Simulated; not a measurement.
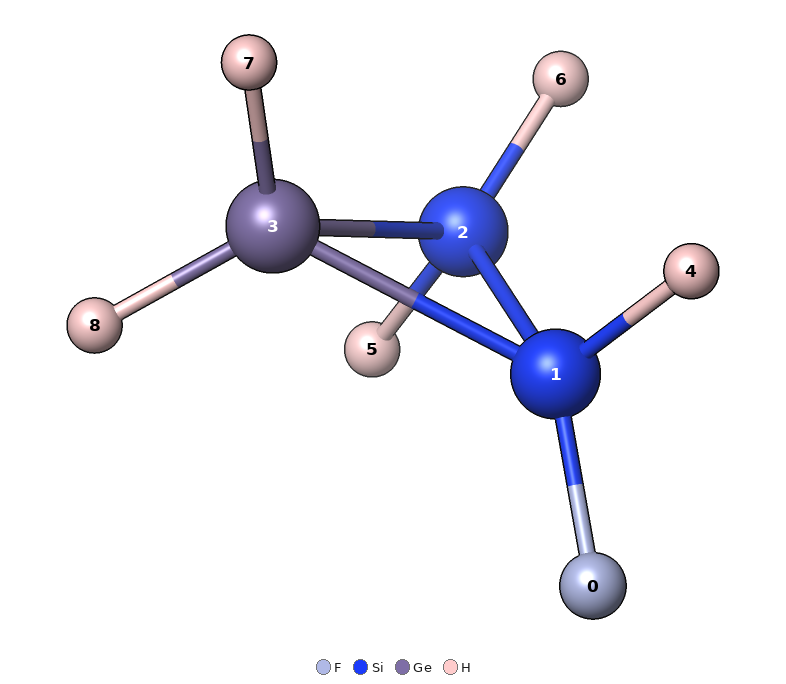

Starting geometry of the run. Atoms are numbered from 0, in the order of the input.

Input file:

```yaml
crystal:
  periodic: [false, false, false]
  atoms:
    - {symbol: F, position_ang: [-1.808284, 1.258590, -1.552510]}
    - {symbol: Si, position_ang: [-0.631250, 0.250858, -1.150399]}
    - {symbol: Si, position_ang: [1.132500, 0.733665, 0.252830]}
    - {symbol: Ge, position_ang: [-0.443326, -1.007801, 0.839496]}
    - {symbol: H, position_ang: [-0.261084, -0.570598, -2.330225]}
    - {symbol: H, position_ang: [0.906897, 1.857969, 1.196574]}
    - {symbol: H, position_ang: [2.562663, 0.590371, -0.121833]}
    - {symbol: H, position_ang: [-0.163811, -2.511337, 0.730306]}
    - {symbol: H, position_ang: [-1.205906, -0.647916, 2.118663]}
basis:
  gaussian: {orbitals: def2-SVP}
hamiltonian: {xc: {name: revPBE}}
md: {timestep: 0.5 fs, n_steps: 30, ensemble: nvt_nose_hoover, temperature: 1000, initial_velocities: maxwell_boltzmann, seed: 189}
```

Command:

```sh
dft run in.yaml --threads 4 --pin off --events-out ev --progress --plain --max-ram 10444MiB
```

What the program printed (its end):

```
mean field -75048.88045981 eV, -2757.9954869399 hartree, gradient 1.1e-5 eV, S^2 0.000000; 1 other end points of the search recorded, 0 dependent functions left out
the calculation of the forces begins
reference -75048.88050486 eV, -2757.9954885952 hartree; 37, 37 occupied and 70, 70 virtual orbitals, 1181 factors
md step    30: t =    15.00 fs  T =   583.7 K  F+E_penalty+E_count = -75048.88045981 eV  E_kin = 0.528154 eV  conserved = -75048.35536503 eV  (27 SCF iters)
Total energy: -75048.88050486 eV, -2757.9954885952 hartree
Atom 0 at    -1.781792     1.389197    -1.623841 Å, force     0.472242    -0.929246     0.773956 eV/Å
Atom 1 at    -0.708221     0.157617    -1.138120 Å, force    -0.072229     2.173796    -0.456675 eV/Å
Atom 2 at     1.165509     0.754247     0.304467 Å, force    -1.134202     0.295780    -0.432758 eV/Å
Atom 3 at    -0.427287    -1.015732     0.837234 Å, force    -0.612907     0.659900     1.187340 eV/Å
Atom 4 at    -0.725199    -0.720329    -2.282535 Å, force     0.353010    -0.731122    -0.999080 eV/Å
Atom 5 at     0.810312     2.050143     1.022264 Å, force     0.147717    -0.228265    -0.157430 eV/Å
Atom 6 at     2.560212     0.706842    -0.212494 Å, force     0.315657    -0.142152     0.112470 eV/Å
Atom 7 at     0.225543    -2.361916     0.798067 Å, force     0.150942    -1.038102    -0.145286 eV/Å
Atom 8 at    -1.462247    -0.821985     1.994749 Å, force     0.379770    -0.060592     0.117461 eV/Å
Dipole moment:     0.204437    -0.296125     0.182439 e Å
```

Self-consistency was reached.

Cost: the run behind this (9 atoms in its input) took 32 s (wall time) on 4 threads of Arm Neoverse V1. The host was shared with other jobs. The program was a development build.
